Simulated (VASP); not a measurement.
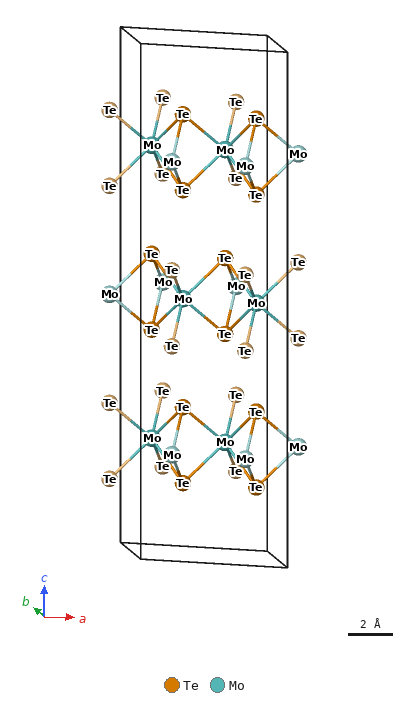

Figure 1. The structure as given in the input (ball-and-stick view of the 2 × 1 repeat of the cell, with the vacuum cut short, seen slightly off an axis; neighbours outside the cell are drawn fainter). Near neighbours in the crystal (not all of them lie inside the picture): Te has 3 Mo at 2.72 Å; Mo has 6 Te at 2.72 Å.

# Workfunction calculation of MoTe2 (part 1 of 2)

System: MoTe2 (9 atoms in the cell).
Method: Kohn-Sham DFT of a periodic cell, PBE, VASP PAW PBE potentials, recommended, no spin polarisation (VASP 6.6.1).

### INCAR
```
PREC = Accurate
ENCUT = 520
EDIFF = 1E-6
ISMEAR = -1
SIGMA = 0.05
LREAL = False
LASPH = True
NELM = 60
ALGO = Normal
ISIF = 2
LWAVE = False
LCHARG = True
GGA = PE
LELF = True
LVHAR = True
LVACPOTAV = True
```

### KPOINTS
```
Automatic mesh
0
Gamma
  10 10 1
```

### POSCAR
```
Te2Mo
1.0
    3.5200000000      0.0000000000      0.0000000000
   -1.7600000000      3.0484094213      0.0000000000
    0.0000000000      0.0000000000     35.5900000000
Te Mo
6 3
Direct
    0.6666666667      0.3333333333      0.2528800225
    0.6666666667      0.3333333333      0.3545939871
    0.3333333333      0.6666666667      0.4491430177
    0.3333333333      0.6666666667      0.5508569823
    0.6666666667      0.3333333333      0.6454060129
    0.6666666667      0.3333333333      0.7471199775
    0.3333333333      0.6666666667      0.3037370048
    0.6666666667      0.3333333333      0.5000000000
    0.3333333333      0.6666666667      0.6962629952
```

Run as:
```bash
cat potpaw_PBE.64/Te/POTCAR potpaw_PBE.64/Mo_sv/POTCAR > POTCAR
mpirun -np 1 vasp_std > vasp.out
```

### OSZICAR
```
N       E                     dE             d eps       ncg     rms          rms(c)
DAV:   1     0.616553347794E+03    0.61655E+03   -0.39310E+04  1624   0.142E+03
DAV:   2    -0.113634706799E+02   -0.62792E+03   -0.61416E+03  1604   0.322E+02
DAV:   3    -0.538748344404E+02   -0.42511E+02   -0.41558E+02  1608   0.712E+01
DAV:   4    -0.558849780853E+02   -0.20101E+01   -0.19949E+01  1888   0.140E+01
DAV:   5    -0.559468217371E+02   -0.61844E-01   -0.61677E-01  1862   0.245E+00    0.263E+01
DAV:   6    -0.547844192374E+02    0.11624E+01   -0.12911E+01  1588   0.151E+01    0.112E+01
DAV:   7    -0.548093069588E+02   -0.24888E-01   -0.12942E+01  1474   0.129E+01    0.843E+00
DAV:   8    -0.540282702114E+02    0.78104E+00   -0.29623E+00  1640   0.665E+00    0.418E+00
DAV:   9    -0.540368018835E+02   -0.85317E-02   -0.84191E-01  1716   0.329E+00    0.186E+00
DAV:  10    -0.540100218544E+02    0.26780E-01   -0.11615E-01  1690   0.143E+00    0.598E-01
DAV:  11    -0.540099439979E+02    0.77856E-04   -0.10548E-02  1736   0.437E-01    0.358E-01
DAV:  12    -0.540097273458E+02    0.21665E-03   -0.33688E-03  1722   0.201E-01    0.177E-01
DAV:  13    -0.540096937821E+02    0.33564E-04   -0.30453E-04  1722   0.703E-02    0.214E-01
DAV:  14    -0.540096246333E+02    0.69149E-04   -0.74307E-05  1650   0.308E-02    0.181E-01
DAV:  15    -0.540095497755E+02    0.74858E-04   -0.39132E-04  1528   0.685E-02    0.431E-02
DAV:  16    -0.540095879529E+02   -0.38177E-04   -0.47170E-05  1792   0.218E-02    0.222E-02
DAV:  17    -0.540096159604E+02   -0.28008E-04   -0.57220E-06  1416   0.882E-03    0.176E-02
DAV:  18    -0.540097387614E+02   -0.12280E-03   -0.19713E-05  1394   0.113E-02    0.154E-02
DAV:  19    -0.540098039101E+02   -0.65149E-04   -0.12947E-05  1394   0.948E-03    0.183E-02
DAV:  20    -0.540098433098E+02   -0.39400E-04   -0.48483E-06  1378   0.627E-03    0.148E-02
DAV:  21    -0.540098639995E+02   -0.20690E-04   -0.13870E-06  1080   0.411E-03    0.830E-03
DAV:  22    -0.540098701104E+02   -0.61109E-05   -0.69766E-07   986   0.306E-03    0.405E-03
DAV:  23    -0.540098746903E+02   -0.45800E-05   -0.61628E-07   938   0.246E-03    0.103E-03
DAV:  24    -0.540098772255E+02   -0.25351E-05   -0.42515E-07   894   0.211E-03    0.200E-03
DAV:  25    -0.540098785005E+02   -0.12750E-05   -0.17961E-07   832   0.115E-03    0.169E-03
DAV:  26    -0.540098796490E+02   -0.11485E-05   -0.82871E-08   858   0.919E-04    0.967E-04
DAV:  27    -0.540098803142E+02   -0.66514E-06   -0.40790E-08   816   0.629E-04
   1 F= -.54009880E+02 E0= -.54009868E+02  d E =-.247175E-04
```

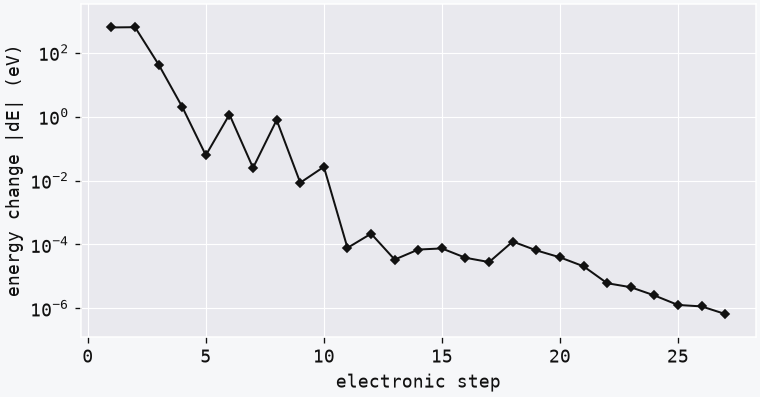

Figure 2. Convergence of the self-consistent field: energy change |dE| against the electronic step. It takes 27 electronic steps. The density is held fixed in the first few steps, and dE rises again when its update begins.

### Parts of OUTCAR
```
PREC = Accurate
   ENCUT = 520
   EDIFF = 1E-6
   ISMEAR = -1
   LREAL = False
   LASPH = True
   NELM = 60
   ISIF = 2
   GGA = PE

 ion  position               nearest neighbor table
   1  0.667  0.333  0.253-   7 2.72   7 2.72   7 2.72   2 3.62
   2  0.667  0.333  0.355-   7 2.72   7 2.72   7 2.72   1 3.62
   3  0.333  0.667  0.449-   8 2.72   8 2.72   8 2.72   4 3.62
   4  0.333  0.667  0.551-   8 2.72   8 2.72   8 2.72   3 3.62
   5  0.667  0.333  0.645-   9 2.72   9 2.72   9 2.72   6 3.62
   6  0.667  0.333  0.747-   9 2.72   9 2.72   9 2.72   5 3.62
   7  0.333  0.667  0.304-   1 2.72   2 2.72   1 2.72   2 2.72   1 2.72   2 2.72
   8  0.667  0.333  0.500-   3 2.72   4 2.72   3 2.72   4 2.72   3 2.72   4 2.72
   9  0.333  0.667  0.696-   6 2.72   5 2.72   6 2.72   5 2.72   6 2.72   5 2.72

  LATTYP: Found a hexagonal cell.
 ALAT       =     3.5200000000
 C/A-ratio  =    10.1107954545

  Lattice vectors:

 A1 = (   3.5200000000,   0.0000000000,   0.0000000000)
 A2 = (  -1.7600000000,   3.0484094213,   0.0000000000)
 A3 = (   0.0000000000,   0.0000000000,  35.5900000000)

Analysis of symmetry for initial positions (statically):
=====================================================================
 Subroutine PRICEL returns:
 Original cell was already a primitive cell.

 Routine SETGRP: Setting up the symmetry group for a
 hexagonal supercell.

 Subroutine GETGRP returns: Found 12 space group operations
 (whereof 12 operations were pure point group operations)
 out of a pool of 24 trial point group operations.

The static configuration has the point symmetry D_3h.

Analysis of symmetry for dynamics (positions and initial velocities):
=====================================================================
 Subroutine PRICEL returns:
 Original cell was already a primitive cell.

 Routine SETGRP: Setting up the symmetry group for a
 hexagonal supercell.

 Subroutine GETGRP returns: Found 12 space group operations
 (whereof 12 operations were pure point group operations)
 out of a pool of 24 trial point group operations.

The dynamic configuration has the point symmetry D_3h.

 Subroutine INISYM returns: Found 12 space group operations
 (whereof 12 operations are pure point group operations),
 and found     1 'primitive' translations

----------------------------------------------------------------------------------------

                                     Primitive cell

  volume of cell :     381.8950

  direct lattice vectors                    reciprocal lattice vectors
     3.520000000  0.000000000  0.000000000     0.284090909  0.164019963  0.000000000
    -1.760000000  3.048409421  0.000000000     0.000000000  0.328039926  0.000000000
     0.000000000  0.000000000 35.590000000     0.000000000  0.000000000  0.028097780

  length of vectors
     3.520000000  3.520000000 35.590000000     0.328039926  0.328039926  0.028097780

  position of ions in fractional coordinates (direct lattice)
     0.666666667  0.333333333  0.252880023
     0.666666667  0.333333333  0.354593987
     0.333333333  0.666666667  0.449143018
     0.333333333  0.666666667  0.550856982
     0.666666667  0.333333333  0.645406013
     0.666666667  0.333333333  0.747119977
     0.333333333  0.666666667  0.303737005
     0.666666667  0.333333333  0.500000000
     0.333333333  0.666666667  0.696262995

  ion indices of the primitive-cell ions
   primitive index   ion index
                 1           1
                 2           2
                 3           3
                 4           4
                 5           5
                 6           6
                 7           7
                 8           8
                 9           9

----------------------------------------------------------------------------------------

 KPOINTS: Automatic mesh

Automatic generation of k-mesh.
 Grid dimensions read from file:
 generate k-points for:   10   10    1

 Generating k-lattice:

  Cartesian coordinates                     Fractional coordinates (reciprocal lattice)
     0.028409091  0.016401996  0.000000000     0.100000000  0.000000000  0.000000000
     0.000000000  0.032803993  0.000000000     0.000000000  0.100000000  0.000000000
     0.000000000  0.000000000  0.028097780     0.000000000  0.000000000  1.000000000

  Length of vectors
     0.032803993  0.032803993  0.028097780

  Shift w.r.t. Gamma in fractional coordinates (k-lattice)
     0.000000000  0.000000000  0.000000000

 Subroutine IBZKPT returns following result:
 ===========================================

 Found     14 irreducible k-points:

 Following reciprocal coordinates:
            Coordinates               Weight
  0.000000  0.000000  0.000000      1.000000
  0.100000 -0.000000  0.000000      6.000000
  0.200000 -0.000000  0.000000      6.000000
  0.300000 -0.000000  0.000000      6.000000
  0.400000 -0.000000  0.000000      6.000000
  0.500000 -0.000000  0.000000      3.000000
  0.100000  0.100000  0.000000      6.000000
  0.200000  0.100000  0.000000     12.000000
  0.300000  0.100000  0.000000     12.000000
  0.400000  0.100000  0.000000     12.000000
  0.200000  0.200000  0.000000      6.000000
  0.300000  0.200000  0.000000     12.000000
  0.400000  0.200000  0.000000      6.000000
  0.300000  0.300000  0.000000      6.000000
   k-points           NKPTS =     14   k-points in BZ     NKDIM =     14   number of bands    NBANDS=     46
   number of dos      NEDOS =    301   number of ions     NIONS =      9
   total plane-waves  NPLWV = 211680
   dimension x,y,z NGX =    28 NGY =   28 NGZ =  270
   dimension x,y,z NGXF=    56 NGYF=   56 NGZF=  540
   ions per type =               6   3
   NGX,Y,Z   is equivalent  to a cutoff of  13.22, 13.22, 12.61 a.u.
   NGXF,Y,Z  is equivalent  to a cutoff of  26.45, 26.45, 25.22 a.u.
 SYSTEM =  unknown system
   PREC   = accura    normal or accurate (medium, high low for compatibility)
   ISTART =      0    job   : 0-new  1-cont  2-samecut
   ICHARG =      2    charge: 1-file 2-atom 10-const
   ISPIN  =      1    spin polarized calculation?
   LNONCOLLINEAR =      F non collinear calculations
   LSORBIT =      F    spin-orbit coupling
   LASPH  =      T    aspherical Exc in radial PAW
   ENCUT  =  520.0 eV  38.22 Ry    6.18 a.u.   6.54  6.54 66.17*2*pi/ulx,y,z
   NELM   =     60;   NELMIN=  2; NELMDL= -5     # of ELM steps
   EDIFF  = 0.1E-05   stopping-criterion for ELM
   LREAL  =      F    real-space projection
   EDIFFG = 0.1E-04   stopping-criterion for IOM
   NSW    =      0    number of steps for IOM
   IBRION =     -1    ionic relax: 0-MD 1-quasi-New 2-CG
   NFREE  =      0    steps in history (QN), initial steepest desc. (CG)
   ISIF   =      2    stress and relaxation
   ISYM   =      2    0-nonsym 1-usesym 2-fastsym
   POTIM  = 0.5000    time-step for ionic-motion
   TEBEG  =    0.0;   TEEND  =   0.0 temperature during run
   PSTRESS=    0.0 pullay stress
   NELECT =      78.0000    total number of electrons
   NUPDOWN=      -1.0000    fix difference up-down
   EMIN   =  10.00;   EMAX   =-10.00  energy-range for DOS
   EFERMI =   0.00;   METHOD = LEGACY
   ISMEAR =    -1;   SIGMA  =   0.05  broadening in eV -4-tet -1-fermi 0-gaus
   EFERMI_NEDOS =   21; number of points for ismear=-14 and -15
   IALGO  =     38    algorithm
   IMIX   =      4    mixing-type and parameters
     AMIX     =   0.40;   BMIX     =  1.00
     AMIX_MAG =   1.60;   BMIX_MAG =  1.00
  volume/ion in A,a.u.               =      42.43       286.35
  Fermi-wavevector in a.u.,A,eV,Ry     =   0.964107  1.821897 12.646636  0.929502
  Thomas-Fermi vector in A             =   2.093709
   LORBIT       =      0    0 simple, 1 ext, 2 COOP (PROOUT), +10 PAW based schemes
   GGA     = PE    functional components
   LHFCALC =     F    Hartree Fock is set to
   AEXX    =    0.0000 exact exchange contribution
   IVDW    =     0    specifies the selected vdW correction
   LEPSILON=     F    determine dielectric tensor
   LRPA    =     F    only Hartree local field effects (RPA)
 non-spin polarized calculation
  energy-cutoff  :      520.00
  volume of cell :      381.89
 maximum number of plane-waves:     10429
 NGX is ok and might be reduce to    28
   NGX = 13   NGY = 13   NGZ =133

 number of electron      78.0000005 magnetization

 Free energy of the ion-electron system (eV)
  ---------------------------------------------------
  ext. energy  EPLUGINS =         0.00000000
  ---------------------------------------------------
  free energy    TOTEN  =       -54.00988031 eV

  energy without entropy =      -54.00985560  energy(sigma->0) =      -54.00986796

 E-fermi :   3.2294     XC(G=0):  -6.4781     alpha+bet : -8.0862

 val. band max:        2.8325373670   @ k =   0.0000   0.0000   0.0000
 cond. band min:       3.6599882711   @ k =   0.2000   0.2000   0.0000
 fundamental gap:      0.8274509041
 Fermi energy:         3.2294270135
```

The VASP run behind this took 6.2 min on one MPI rank of AMD EPYC 9R45 (Zen 5). The host was shared, so the time is rough.
